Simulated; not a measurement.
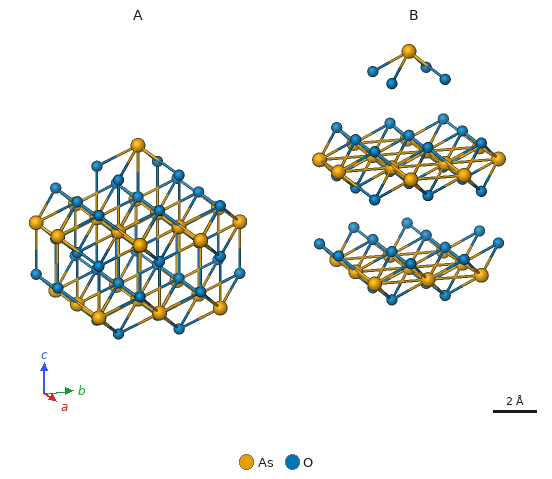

Two geometries of a crystal of AsO2 (built on the MoSi2 (C11b)_139 type) (coarse preliminary run), drawn at one scale. One is the start of a relaxation, the other its converged end. The picture is a ball-and-stick view of the atoms within 5.0 Å of the atom that moves most (axes of the conventional cell (2 times the calculation's cell)), seen slightly off an axis. Lengths and directions refer to the drawn axes.

Computed with DFT PBE, scalar-relativistic, plane waves, PAW. (plane-wave cutoff 420 eV; k-point mesh 8 × 8 × 8; occupations gaussian; smearing width 0.1 eV; no spin polarisation; cell and atoms relaxed; force threshold 0.04 eV/Å; at most 70 steps)

Which one is relaxed?

Answer. Structure B is the relaxed one. Case: MoSi2 (C11b) type (I4/mmm, No. 139). After 18 accepted moves (25 points after the start) the energy has fallen by 280 meV per atom. The largest force component goes from 1.4 to 0.0056 eV/Å. Pressure: −15.14 GPa at the start and 0.13 GPa at the end. The line search rejected the trial steps at points 2, 9 of the run. At 5 points the geometry stayed and the basis and grid were re-selected for the new cell (energy shift of 16.8 meV per atom at most each time). The largest moves relative to the cell, 0.56 Å, are those of O atoms. As stays in place. The volume changes by +8.5 %, with a = b 3.045 → 2.676 Å (−12.1 %), c 7.469 → 10.492 Å (+40.5 %). Near-neighbour distances that change, for instance: As–O 2.502 → 4.076 Å, As–As 3.045 → 2.676 Å, As–O 2.481 → 2.225 Å. The space group stays I4/mmm (No. 139).

Limits of the set-up: an odd number of electrons was run without spin polarisation, which fails if the electron would localise.

Time and hardware: the PBE cell relaxation behind this (3 atoms in its input) took 54 s of wall time on one thread of Arm Neoverse V2, with a peak memory of 0.32 GiB. Launch command: `dft run input.yaml --threads 1 --pin off --max-ram 2560MiB --backend cpu --events-out ev --progress --plain --runs-dir out`. The host was shared, and the program was a development build.
